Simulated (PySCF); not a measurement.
## Electronic structure of C2H11NOSi4 (SMILES CC(=O)N[SiH]1[SiH2][SiH2][SiH2]1) in real space

```xyz
19

C     2.9684   -0.6221   -0.2279
C     1.5222   -0.2001   -0.1346
O     0.6163   -0.9855    0.1291
N     1.2325    1.0818   -0.3522
Si   -0.5039    1.4925   -0.2267
Si   -1.3066    0.5190    1.7717
Si   -2.3988   -1.1340    0.4981
Si   -1.6928   -0.1054   -1.4993
H     3.3349   -0.4558   -1.2399
H     3.5734   -0.0340    0.4604
H     3.0584   -1.6760    0.0195
H     1.9860    1.7134   -0.5675
H    -0.3221    2.9302   -0.5257
H    -2.1876    1.4296    2.5330
H    -0.3103    0.1415    2.7840
H    -2.0237   -2.5335    0.7166
H    -3.8663   -1.1742    0.6749
H    -0.9305   -0.8739   -2.4939
H    -2.7593    0.4958   -2.3271
```

Geometry: GFN2-xTB.

The calculation used PBE0/pcSseg-1, SCF density, gas phase, non-relativistic (PySCF 2.14.0).

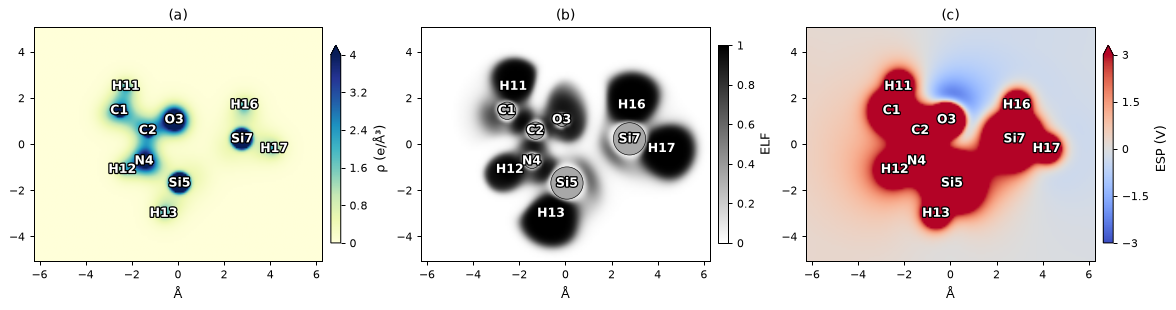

Figure 1. (a) total electron density; (b) ELF; (c) electrostatic potential on the plane of atoms C2, N4 and H12. Grey discs cover the atomic cores in the ELF map.

Q: What do the fields say about this system?

A: The section cuts through C, O, N, Si and H sites. C–O (1.23 Å): ρ at the midpoint is about 3.2 e/Å³; the ELF peaks at about 0.85 between the atoms: a short, multiple covalent bond. C–N (1.33 Å): ρ is about 2.5 e/Å³ halfway; the ELF peaks at about 0.90 between the atoms; localised, covalent bonding. C–C (1.51 Å): the density is about 1.7 e/Å³ at the midpoint; the ELF peaks at about 0.95 between the atoms (a covalent bond). Si–N (1.79 Å): the density is about 0.95 e/Å³ at the midpoint; the ELF peaks at about 0.95 between the atoms; a shared but strongly polarised pair. N–H (1.01 Å): the density is about 2.9 e/Å³ at the midpoint; the ELF climbs to about 1 towards the hydrogen, as it does in any bond to H; a covalent bond by its length. The ELF also peaks beside O3, away from the bonds: lone-pair regions. In this plane, outside the dense part of the molecule, the potential is most negative (−2.2 V) near O3.

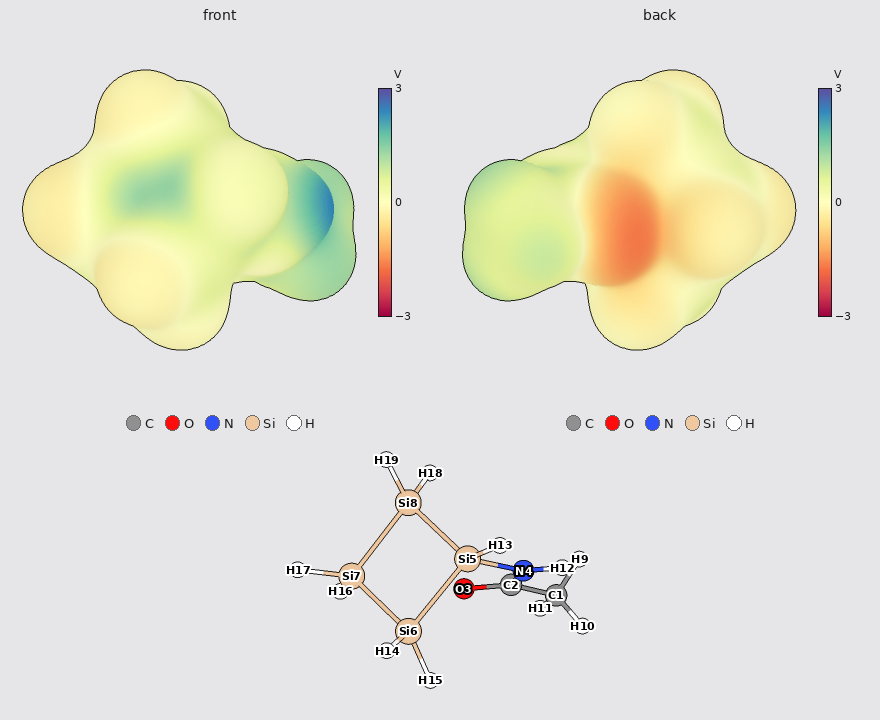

Figure 2. The molecular electrostatic potential painted on the density surface at 0.002 e/bohr³, seen from the front and from behind; red is negative and blue positive. The bare structure is drawn below in the same view.

Q: Which sites attract a positive test charge, and which a negative one?

A: A positive charge is drawn to the negative regions and a negative charge to the positive ones. The most negative region (about −1.6 V) lies over O3, the most positive (about +2.3 V) over H12. O3 is a likely acceptor of a hydrogen bond.

Q: How polar is the molecule by this calculation?

A: Its dipole moment is 4.09 D.

Time and hardware: the PBE0/pcSseg-1 NMR shielding run behind this (19 atoms in its input) took 45 s of wall time on one thread of Arm Neoverse V2, with a peak memory of 1.1 GiB. The host was shared with other jobs.
